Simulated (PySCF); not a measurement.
# C$_{3}$H$_{13}$BO$_{2}$Si$_{3}$: what the fields show

| atom | x (Å) | y (Å) | z (Å) |
| --- | --- | --- | --- |
| Si | 2.7517 | 1.1452 | 0.0925 |
| Si | 1.7159 | -0.0571 | -1.5785 |
| C | 0.5353 | -1.3898 | -0.8808 |
| C | -0.3108 | -0.7322 | 0.1981 |
| C | -1.7085 | -1.3391 | 0.3506 |
| B | -2.6833 | -0.4744 | 1.2743 |
| O | -2.5028 | 0.8407 | 1.3489 |
| Si | -1.3410 | 1.7227 | 0.5982 |
| O | -0.3564 | 0.6586 | -0.1378 |
| H | 2.6721 | 0.5061 | 1.4148 |
| H | 4.1883 | 1.3200 | -0.1556 |
| H | 2.2046 | 2.4956 | 0.2630 |
| H | 2.6719 | -0.8256 | -2.4071 |
| H | 0.9758 | 0.7591 | -2.5492 |
| H | -0.1051 | -1.7641 | -1.6799 |
| H | 1.0669 | -2.2475 | -0.4716 |
| H | 0.2078 | -0.8098 | 1.1648 |
| H | -2.1635 | -1.3926 | -0.6448 |
| H | -1.5958 | -2.3671 | 0.6966 |
| H | -3.5770 | -0.9476 | 1.8743 |
| H | -1.9752 | 2.4893 | -0.4603 |
| H | -0.6814 | 2.4288 | 1.6887 |

Geometry: GFN2-xTB.

Theory: PBE0/pcSseg-1, SCF density, gas phase, non-relativistic (PySCF 2.14.0).

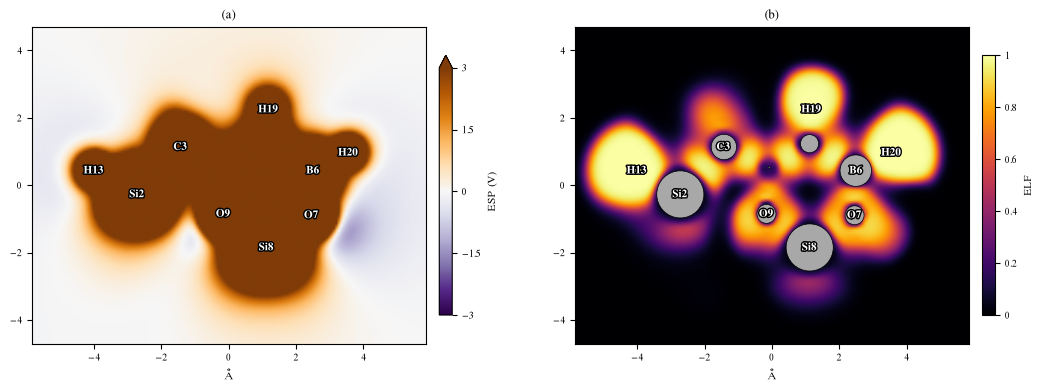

Figure 1. (a) electrostatic potential; (b) ELF on the plane of atoms O7, Si8 and O9. Grey discs cover the atomic cores in the ELF map.

Question: What does the map show?

Answer:
- The plane passes through Si, C, B, O and H nuclei.
- B–O (1.33 Å): the ELF peaks at about 0.90 between the atoms (a polar covalent bond).
- Si–O (1.63 Å): the ELF peaks at about 0.85 between the atoms: a short, strongly polar bond.
- C–Si (1.91 Å): the ELF peaks at about 0.95 between the atoms; localised, covalent bonding.
- The ELF also peaks beside O7, away from the bonds: lone-pair regions.
- In this plane, outside the dense part of the molecule, the potential is most negative (−1.3 V) near O7.

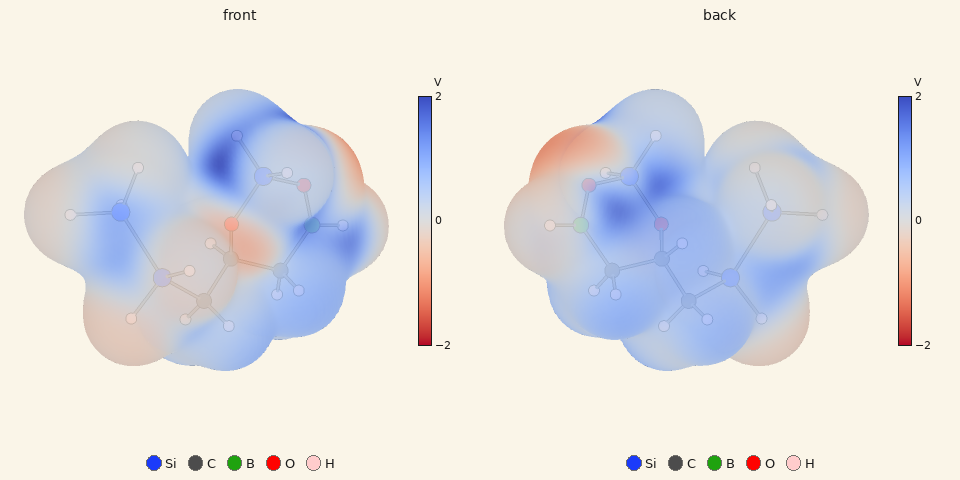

Figure 2. The electrostatic potential painted on the density surface at 0.002 e/bohr³, seen from the front and from behind; the colour scale runs from red (negative) to blue (positive).

Question: Where is the surface potential most negative and most positive?

Answer: The most negative region (about −1.0 V) lies over O7, the most positive (about +1.7 V) over Si8.

Question: What dipole moment does the calculation give?

Answer: Its dipole moment is 1.00 D.

Time and hardware: the PBE0/pcSseg-1 NMR shielding run behind this (22 atoms in its input) took 1.7 min of wall time on one thread of Intel Xeon Platinum 8259CL, with a peak memory of 1.1 GiB. The host was shared with other jobs, which can slow a run.
